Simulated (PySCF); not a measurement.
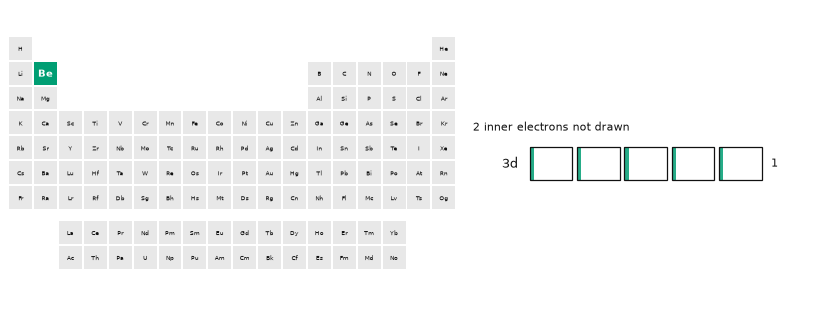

Figure 1. Left, the place of beryllium in the periodic table; right, the outer shells of the nominal configuration: a box for each of the 2l + 1 orbitals, shaded by the share of the shell that is filled, with the electron count at the right.

**Atomic calculation for Be⁺**

- system: Be⁺, configuration 1s2 3d1, multiplicity 2.
- method: unrestricted M06-2X, aug-cc-pVQZ plus 1 even-tempered diffuse shell per l, non-relativistic, point nucleus (PySCF)

## The input
```python
from pyscf import gto, scf, dft, mp, cc
import basis_set_exchange as bse
mol = gto.M(atom="Be 0 0 0", charge=1, spin=1, symmetry="D2h",
            basis=gto.basis.parse(bse.get_basis("aug-cc-pVQZ", elements=["Be"], fmt="nwchem", augment_diffuse=1)))
mf = dft.UKS(mol, xc="M062X")
mf.irrep_nelec = {'Ag': (1, 1), 'B1g': (1, 0)}
mf.kernel()
```

The script is an equivalent of what the driver set up; the driver started from orbitals of its own, so the log can be shorter than this script's would be, and it computed the properties (radii, ⟨L²⟩, response) afterwards. It held the occupations shell by shell, which the script's counts by irreducible representation don't always enforce.

Hardware: 1 CPU thread, shared host.

## The program's output (extracts)
```
damping factor = 0
level_shift factor = 0
DIIS = <class 'pyscf.scf.diis.CDIIS'>
diis_start_cycle = 1
diis_space = 10
diis_damp = 0
SCF conv_tol = 1e-09
SCF conv_tol_grad = None
number electrons alpha = 2  beta = 1
XC functionals = M062X
    Y. Zhao and D. G. Truhlar.,  Theor. Chem. Acc. 120, 215 (2008)
    Y. Zhao and D. G. Truhlar.,  Theor. Chem. Acc. 120, 215 (2008)
cycle= 1 E= -13.8983711209346  delta_E= -0.000671  |g|= 0.00389  |ddm|= 0.146
cycle= 2 E= -13.8984110427953  delta_E= -3.99e-05  |g|= 0.00148  |ddm|= 0.0168
cycle= 3 E= -13.8983977482577  delta_E= 1.33e-05  |g|= 0.0106  |ddm|= 0.0147
cycle= 4 E= -13.8984002125436  delta_E= -2.46e-06  |g|= 0.00988  |ddm|= 0.000824
cycle= 5 E= -13.8984179304557  delta_E= -1.77e-05  |g|= 0.000265  |ddm|= 0.0123
cycle= 6 E= -13.8984180018411  delta_E= -7.14e-08  |g|= 0.000277  |ddm|= 0.000827
cycle= 7 E= -13.8984180010672  delta_E= 7.74e-10  |g|= 0.000208  |ddm|= 0.000129
cycle= 8 E= -13.8984180025501  delta_E= -1.48e-09  |g|= 0.000297  |ddm|= 0.000149
cycle= 9 E= -13.8984180073199  delta_E= -4.77e-09  |g|= 0.000156  |ddm|= 2.56e-05
cycle= 10 E= -13.8984179634965  delta_E= 4.38e-08  |g|= 0.000463  |ddm|= 0.000546
[... 81 cycles left out ...]
cycle= 42 E= -13.8984180068554  delta_E= -7.03e-09  |g|= 0.000159  |ddm|= 6.17e-05
cycle= 43 E= -13.8984179767894  delta_E= 3.01e-08  |g|= 0.000419  |ddm|= 0.000144
cycle= 44 E= -13.8984178752583  delta_E= 1.02e-07  |g|= 0.00085  |ddm|= 0.000702
cycle= 45 E= -13.8984180009044  delta_E= -1.26e-07  |g|= 0.000246  |ddm|= 0.000692
cycle= 46 E= -13.8984179915529  delta_E= 9.35e-09  |g|= 0.00043  |ddm|= 0.000165
cycle= 47 E= -13.8984177800013  delta_E= 2.12e-07  |g|= 0.00108  |ddm|= 0.000393
cycle= 48 E= -13.8984179993383  delta_E= -2.19e-07  |g|= 0.000298  |ddm|= 0.000429
cycle= 49 E= -13.8984179900267  delta_E= 9.31e-09  |g|= 0.000356  |ddm|= 0.000121
cycle= 50 E= -13.8984179382321  delta_E= 5.18e-08  |g|= 0.000587  |ddm|= 0.000296
cycle= 51 E= -13.89
```

## Outcome

- outcome: not converged
- total energy: −13.898418 hartree
- kinetic energy: 13.833249 hartree
- ⟨S²⟩: 0.750
- ⟨L²⟩: 6.00
- SCF iterations: 170
- CPU time: 1.8 min (integrals apart)

## What went wrong

The run did not meet its convergence test in 170 iterations, so its last values are not results. This is not the ground configuration of the species.
